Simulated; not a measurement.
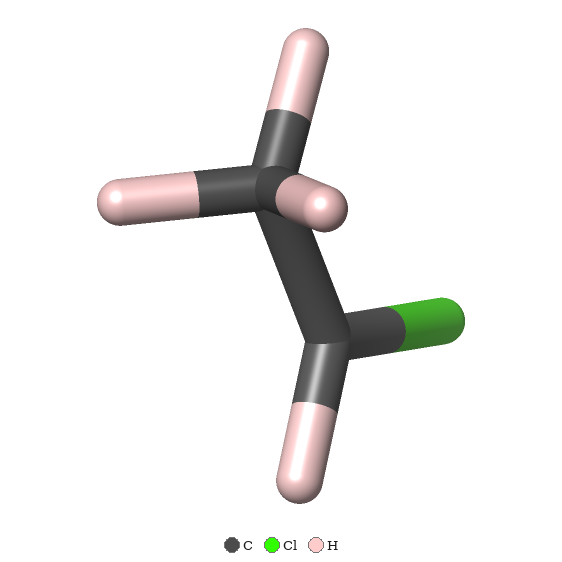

State: charge +1, singlet. The computed structure is the end point of a PBE0-D4/def2-TZVP optimisation. No frequency run is at hand to confirm it as a minimum. Method: RKS PBE0-D4/def2-TZVPP.

Computed properties:

The species is C2H4Cl(+).
- HOMO energy (Kohn–Sham orbital): −15.85 eV
- LUMO energy (Kohn–Sham orbital): −9.88 eV
- HOMO–LUMO gap: 5.97 eV
- dispersion correction: −6.5 kJ/mol

Cost: the PBE0-D4/def2-TZVPP run behind this (7 atoms in its input) took 1.5 s (wall time) on 2 threads of Arm Neoverse V2. The host was shared, and the program was a development build.
